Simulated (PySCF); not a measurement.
# Atomic calculation for In³³⁺

- system: In³³⁺, configuration 1s2 2s2 2p6 3s2 3p4, multiplicity 3.
- method: unrestricted PBE0, even-tempered 18s12p5d4f, spin-free X2C-1e, Gaussian nucleus (PySCF)

## Input
```python
from pyscf import gto, scf, dft, mp, cc
mol = gto.M(atom="In 0 0 0", charge=33, spin=2, symmetry="D2h",
            basis=gto.etbs([(0, 18, 4.7, 2.5), (1, 12, 6.1, 2.5), (2, 5, 29, 2.7), (3, 4, 43, 2.7)]),
            nucmod="G")
mf = dft.UKS(mol, xc="PBE0").sfx2c1e()
mf.irrep_nelec = {'Ag': (3, 3), 'B1u': (2, 1), 'B2u': (2, 2), 'B3u': (2, 1)}
mf.kernel()
```

The script is an equivalent of what the driver set up; the driver started from orbitals of its own, so the log can be shorter than this script's would be, and it computed the properties (radii, ⟨L²⟩, response) afterwards. It held the occupations shell by shell, which the script's counts by irreducible representation don't always enforce.

## Log (extracts)
```
damping factor = 0
level_shift factor = 0
DIIS = <class 'pyscf.scf.diis.CDIIS'>
diis_start_cycle = 1
diis_space = 10
diis_damp = 0
SCF conv_tol = 1e-09
SCF conv_tol_grad = None
number electrons alpha = 9  beta = 7
XC functionals = PBE0
    C. Adamo and V. Barone.,  J. Chem. Phys. 110, 6158 (1999)
    M. Ernzerhof and G. E. Scuseria.,  J. Chem. Phys. 110, 5029 (1999)
cycle= 1 E= -5034.35724209364  delta_E= -0.0104  |g|= 0.0262  |ddm|= 0.0361
cycle= 2 E= -5034.3572608328  delta_E= -1.87e-05  |g|= 0.00174  |ddm|= 0.00202
cycle= 3 E= -5034.3572609438  delta_E= -1.11e-07  |g|= 8.21e-05  |ddm|= 0.000159
cycle= 4 E= -5034.35726094395  delta_E= -1.56e-10  |g|= 4.09e-06  |ddm|= 6e-06
converged SCF energy = -5034.35726094395  <S^2> = 2.0003526  2S+1 = 3.0002351
```

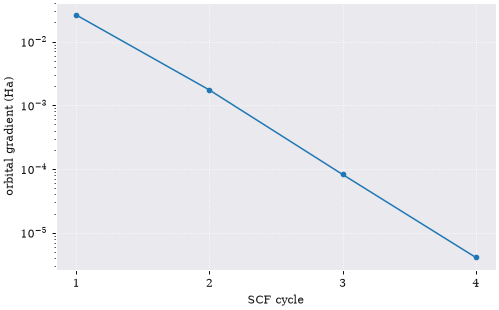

Fig. 1: Convergence: orbital gradient against the SCF cycle. The residual falls at every step. It goes from 0.026 to 4.1×10⁻⁶ in 4 steps.

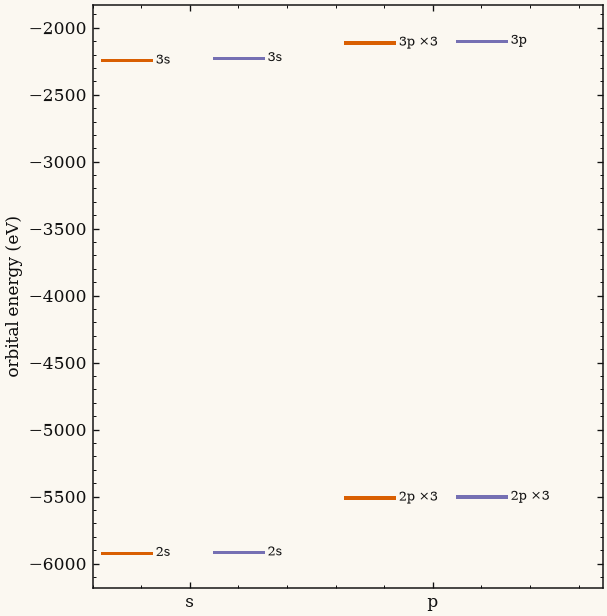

Fig. 2: Orbital energies of the mean field, from the top down to −5919 eV, by angular momentum, α spin at the left of each column and β at the right; ×n counts the orbitals under one label. The highest filled orbital is 3p β at −2096 eV, the lowest empty one p β at −2076 eV.

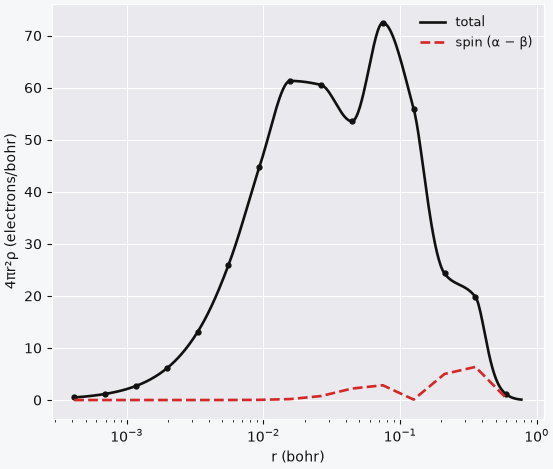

Fig. 3: Spherically averaged radial density 4πr²ρ of the mean field and its spin part; markers are the stored points, which are sparse, and the line is a monotone interpolation between them. The largest stored value is 72.5 electrons/bohr at r = 0.075 bohr. Root-mean-square radii of the shells: 1s 0.0340, 2p 0.122, 2s 0.137, 3p 0.327, 3s 0.334 bohr.

## Summary

- outcome: converged
- total energy: −5034.3573 hartree
- ⟨S²⟩: 2.000
- ⟨L²⟩: 2.00
- static polarisability: 0.0127 bohr³
- C₆ of the like pair: 0.00115 hartree bohr⁶
- SCF iterations: 4
- hardware: 1 CPU thread, shared host
- CPU time: 29 s (integrals apart)

## Notes

Radii and densities are those of the two-component orbitals, without the picture-change correction, so the innermost s shells come out slightly too small (about 1 % for 1s near Z = 40, more for heavier atoms).
